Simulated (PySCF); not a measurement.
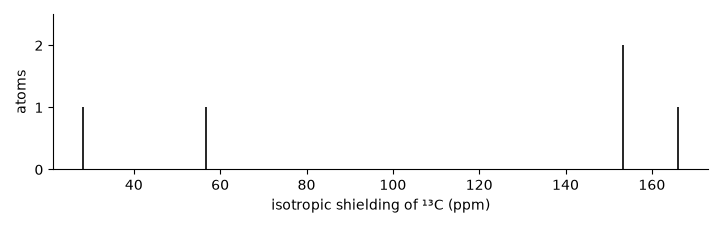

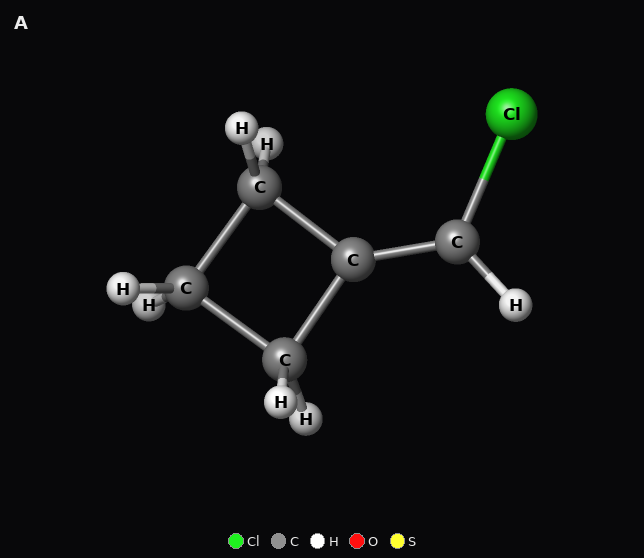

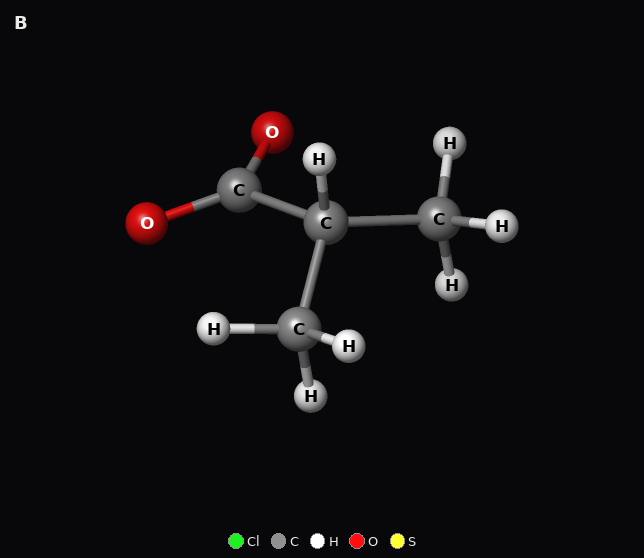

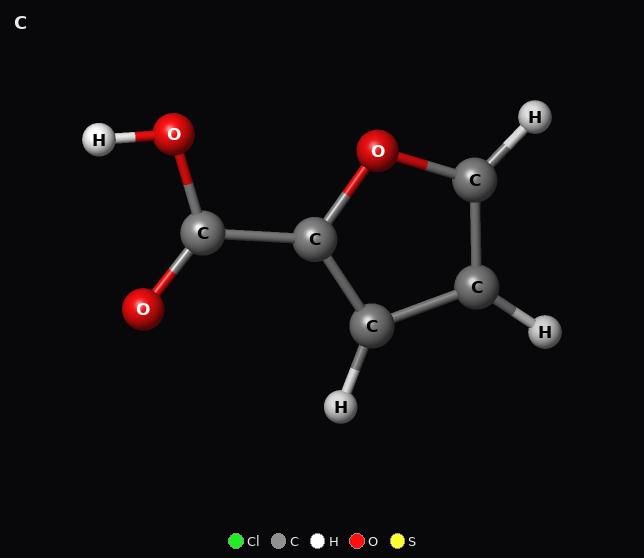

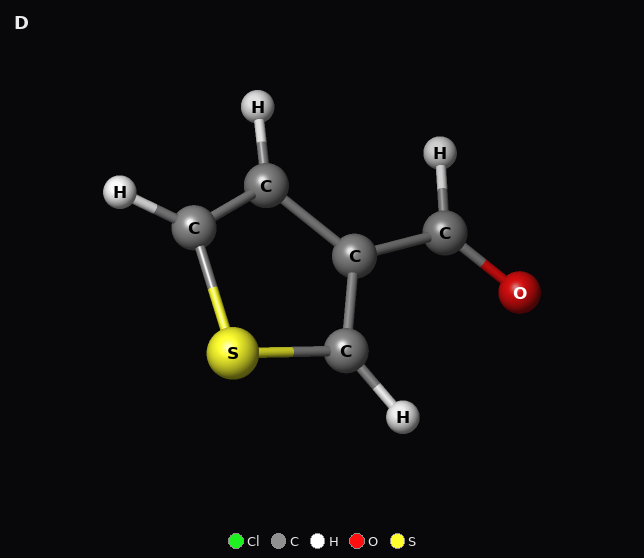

The sticks are computed shieldings of one of the molecules, for one fixed geometry (PBE0-D3(BJ)/def2-SVP) with near-equal lines merged to their mean. Low shielding means a high chemical shift. Method: GIAO CAM-B3LYP/pcSseg-1 NMR shielding, non-relativistic, gas phase (PySCF 2.14.0).

Which molecule gives this pattern?

A, `ClC=C1CCC1`. Its 5 C atoms give lines at 28.2, 56.7, 153.4 (2 atoms), 166.1 ppm.

Cost: 4 timed runs behind this (CAM-B3LYP/pcSseg-1 NMR shielding; inputs of 11 to 13 atoms) took 13 to 30 s of wall time each, on one thread (processor not recorded).
